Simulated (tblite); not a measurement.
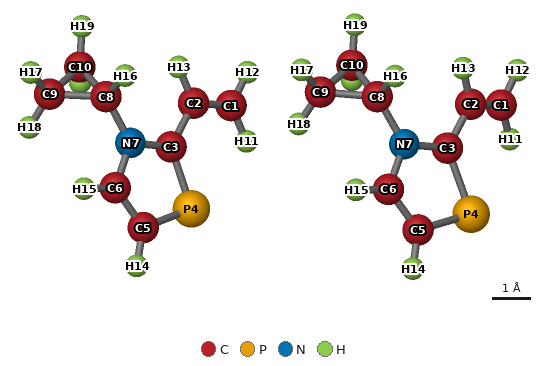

Two geometries of C8H10NP, drawn at one scale. One is the start of a relaxation, the other its converged end. The picture is a ball-and-stick view, seen at a tilt.

Computed with tblite, GFN2-xTB geometry optimisation, gas phase. 

### Which geometry has the lower energy?

The left one is the relaxed one. Over 93 geometry steps the energy falls by 57.1 kJ/mol. The largest move after the best rigid fit is that of an H atom, 0.42 Å. By element the largest moves are H 0.42 Å, P 0.23 Å, C 0.17 Å, N 0.04 Å. Near-neighbour distances that change, for instance: C–P 1.872 → 1.741 Å, C–P 1.840 → 1.754 Å, C–N 1.482 → 1.427 Å, C–N 1.399 → 1.369 Å. Among the angles between lasting bonds that change: P–C–H 118.9° → 124.1°, C–P–C 84.3° → 88.7°, N–C–C 122.8° → 119.0°.
